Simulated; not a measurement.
# What relaxation does to amorphous Si₀.₈₀Ge₀.₂₀

Amorphous Si₀.₈₀Ge₀.₂₀ at 2.91 g/cm³. The cell comes from a melt at 3500 K, run with Tersoff's potential (1989) and cooled to 300 K at 10 K/ps. After that the atoms were relaxed with PBE in the fixed cell. The plots compare the cell that the potential left with the relaxed one, as smoothed shares.

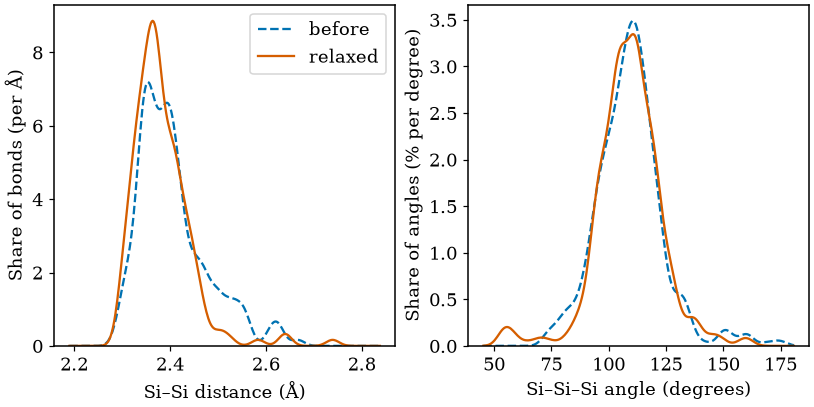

The mean Si–Si bond goes from 2.406 to 2.383 Å, and its spread from 0.073 to 0.061 Å. The Si–Si–Si angles average 109.4° before and 108.7° after, with standard deviations of 14.7° and 14.7°. The relaxation frees 34 meV per atom. 16 of the 113 Si atoms end with another number of Si neighbours.

Unless a measurement is named, the values are calculated.

Run times and hardware (PBE, Si113Ge28, 141 atoms, k-mesh 1×1×1, cutoff 420 eV), all on 4 threads of Arm Neoverse V2, shared host:

| run | wall time |
| --- | --- |
| SCF | 42 s |
| relaxation of atoms | 13 min |
